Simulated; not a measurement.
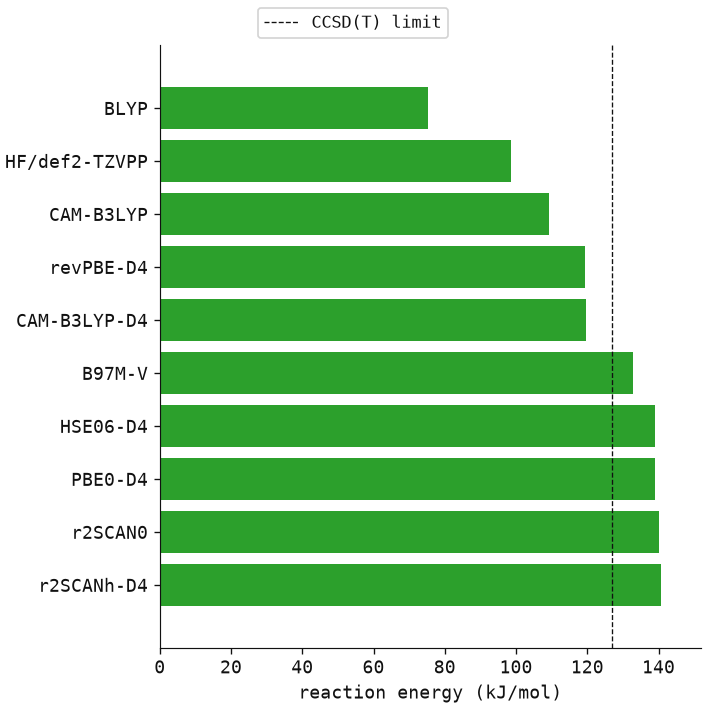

Electronic reaction energy of GeSiH₄BrCl ([Cl][GeH2][SiH2]Br) → GeHCl ([Cl][GeH]) [singlet] + SiH₃Br ([SiH3]Br) (SMILES in brackets) at several levels (functionals in def2-TZVPP unless a basis is named), isolated molecules at PBE0-D4 triple-zeta geometries, minima by their frequencies, no zero-point or thermal terms. The line is frozen-core CCSD(T) at the basis limit (MP2 extrapolated from triple and quadruple zeta, plus CCSD(T) less MP2 in a smaller set). No dispersion term is added to BLYP, CAM-B3LYP and r2SCAN0. The limit lies 6.2 kJ/mol from CCSD(T)/def2-TZVPP, so the line itself is uncertain by a part of that.

### What range do the values span, the line included?

From 75.4 kJ/mol (BLYP) to 140.6 kJ/mol (r2SCANh-D4).

### Give the values.

```tsv
level	kJ/mol	less CCSD(T) limit
BLYP	75.4	−51.5
HF/def2-TZVPP	98.6	−28.3
CAM-B3LYP	109.2	−17.7
revPBE-D4	119.3	−7.6
CAM-B3LYP-D4	119.5	−7.4
B97M-V	132.8	5.9
HSE06-D4	139.0	12.1
PBE0-D4	139.1	12.3
r2SCAN0	140.2	13.3
r2SCANh-D4	140.6	13.7
CCSD(T) limit	126.9	0.0
```

Known limits of this run: no scalar relativity up to krypton; outer-core shells are correlated without core-valence functions, which makes the correlated values less sure; one conformer of each flexible molecule.
